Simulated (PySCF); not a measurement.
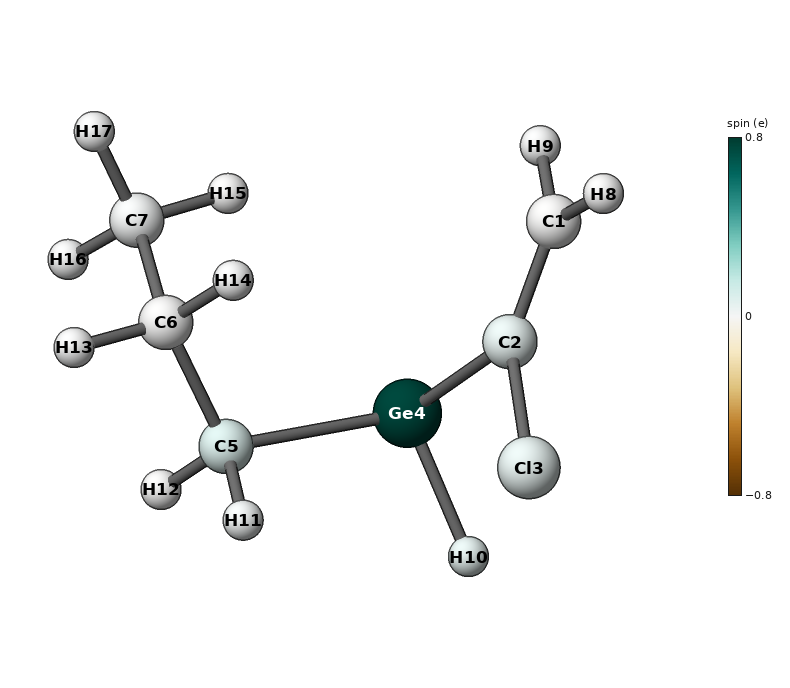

Atoms are coloured by their Mulliken spin populations. Charge 0, doublet. The computed structure is the end point of a GFN2-xTB optimisation. No frequency run is at hand to confirm it as a minimum. Method: UKS B3LYP, def2-TZVP-core on Ge, pcH-1 on C Cl H, non-relativistic (PySCF 2.14.0).

Question: Which atom carries the largest spin population?

Answer: Ge4 (0.75 e).

Question: Which atom has the lowest spin population?

Answer: C6 (−0.01 e).

List the Mulliken spin populations.

| atom | value (e) |
| --- | --- |
| C1 | 0.00 |
| C2 | 0.04 |
| Cl3 | 0.05 |
| Ge4 | 0.75 |
| C5 | 0.08 |
| C6 | −0.01 |
| C7 | 0.01 |
| H8 | 0.00 |
| H9 | 0.00 |
| H10 | 0.06 |
| H11 | 0.01 |
| H12 | 0.00 |
| H13 | 0.01 |
| H14 | 0.00 |
| H15 | 0.00 |
| H16 | 0.00 |
| H17 | 0.00 |

Mulliken values depend strongly on the basis set. The geometry is semi-empirical. Around Ge such bond lengths and angles can be off by a tenth of an ångström or more and by several degrees, and values that hang on the shape move with them.

Time and hardware: the PySCF run behind this (17 atoms in its input) took 4.4 min (wall time) on one thread of Arm Neoverse V2, with a peak memory of 1.5 GiB. The host was shared, so the time is rough.
